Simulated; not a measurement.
# The potential across 2H-MoS₂ under Nb₂CF₂ MXene

2H-MoS₂ under Nb₂CF₂ MXene between vacuum on both sides (PBE-D3(BJ), 18 × 18 k-points in the plane). The curve is the electrostatic potential energy of an electron, averaged over planes parallel to the surface; zero is the Fermi level.

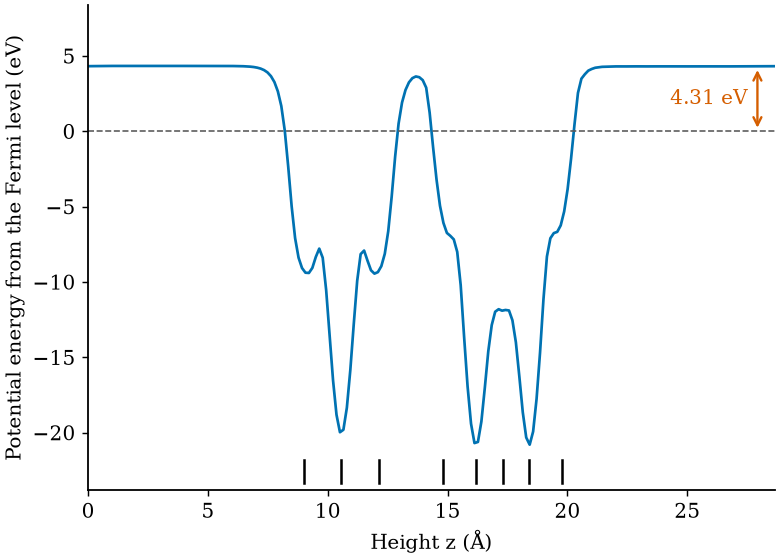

Away from the layers the potential is flat, and its height above the Fermi level is the work function: 4.31 eV on the upper face and 4.34 eV on the lower one. The ticks at the foot mark the eight atomic layers, 10.8 Å from the first to the last. Near the atoms the curve depends on how their cores are smoothed; only its flat parts count here. Both sheets share one cell in the plane, so at least one of them is strained.

Values given without a source come from calculations.

Measured cost: 44 s on 4 threads of Arm Neoverse V1, shared host (SCF, bands and DOS, PBE-D3(BJ), Nb2MoCS2F2, 8 atoms, k-mesh 18×18×1, cutoff 420 eV).
